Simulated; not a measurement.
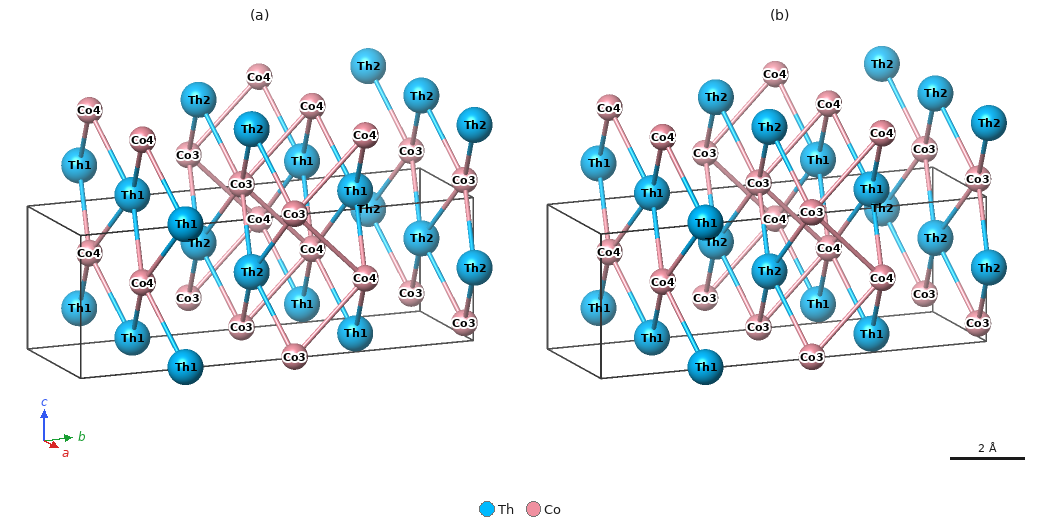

The structure of solid ThCo (built on the CrB type) (coarse preliminary run) before (left) and after (right) a relaxation, at one scale.

Style: ball-and-stick. Shown: the conventional cell (2 times the calculation's cell), repeated 2 × 1 × 2 with one cell outlined, slightly off an axis. Lengths and directions refer to the drawn axes.

Case: volume 21.710 Å^3/atom.

All numbers below come from DFT PBE, scalar-relativistic, plane waves, PAW. Settings: plane-wave cutoff 420 eV; k-point mesh 6 × 6 × 6; occupations gaussian; smearing width 0.05 eV; collinear spin; cell relaxed at fixed volume; force threshold 0.04 eV/Å; at most 40 steps.

Question: Describe what moved and what it gained.

Answer: The energy falls by 1.5 meV per atom in 2 accepted moves (4 points after the start). The largest force component goes from 0.052 to 0.036 eV/Å. The pressure goes from −4.23 to −4.61 GPa. The line search rejected the trial step at point 2 of the run. The SCF was repeated once at an unchanged geometry on a basis and grid sized afresh for the cell, which shifted the energy by less than 0.05 meV per atom at most. The largest moves relative to the cell, 0.013 Å, are those of Co3 and Co4. Co3 goes along −b. Largest moves by element: Co 0.013 Å, Th 0.007 Å. The drawn cell changes at constant volume: a 3.752 → 3.777 Å (+0.7 %), b 11.581 → 11.373 Å (−1.8 %), c 3.997 → 4.043 Å (+1.2 %). Among the contacts that change: Th1–Co3 3.220 → 3.143 Å, Th1–Co4 2.783 → 2.806 Å, Th1–Co3 (another image) 3.182 → 3.168 Å, Co3–Co4 2.889 → 2.897 Å. The space group stays Cmcm (No. 63). The program noted that the starting moments weren't kept. Cost: 36 s on 4 threads of Arm Neoverse V2, with other jobs on the host, peak memory 0.63 GiB.
